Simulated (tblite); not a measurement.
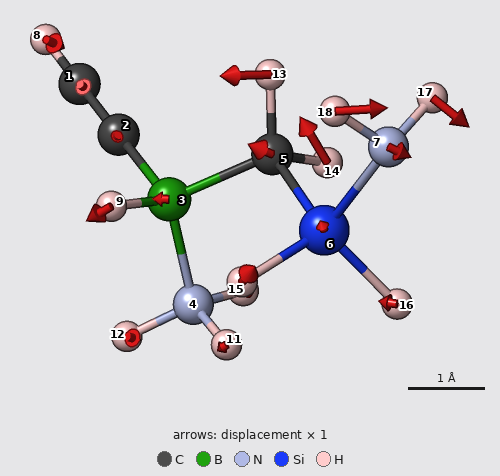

This is a relaxation of C₃H₁₁BN₂Si. The starting structure is drawn; red arrows show the displacements, at their true length. The two geometries are superimposed by the best rigid fit.

The picture is a ball-and-stick view, seen from a free direction.

These are results of tblite 0.8.0, GFN2-xTB geometry optimisation, gas phase, not measurements. 

Which element moves most?

Hydrogen: up to 0.81 Å, against 0.43 Å for carbon.

Describe the change and its energy.

An H atom moves most after the best rigid fit: 0.81 Å. Largest moves by element: H 0.81 Å, C 0.43 Å, N 0.36 Å, B 0.23 Å, Si 0.18 Å. Near-neighbour distances that change, for instance: B–N 1.546 → 1.662 Å, B–C 1.566 → 1.633 Å, N–Si 1.796 → 1.732 Å, C–H 1.137 → 1.096 Å. Bond angles that change, for instance: Si–N–H 108.4° → 117.6°, Si–N–H 108.3° → 117.3°, C–Si–N 108.4° → 117.2°. Among other motions, groups turn about C–Si by about 30°. After 154 geometry steps the energy has fallen by 0.575 eV.

Run time: the GFN2-xTB geometry optimisation behind this (18 atoms in its input) took 1.9 s on one thread of Arm Neoverse N1, with a peak memory of 0.18 GiB. The host was shared, so the time is rough.
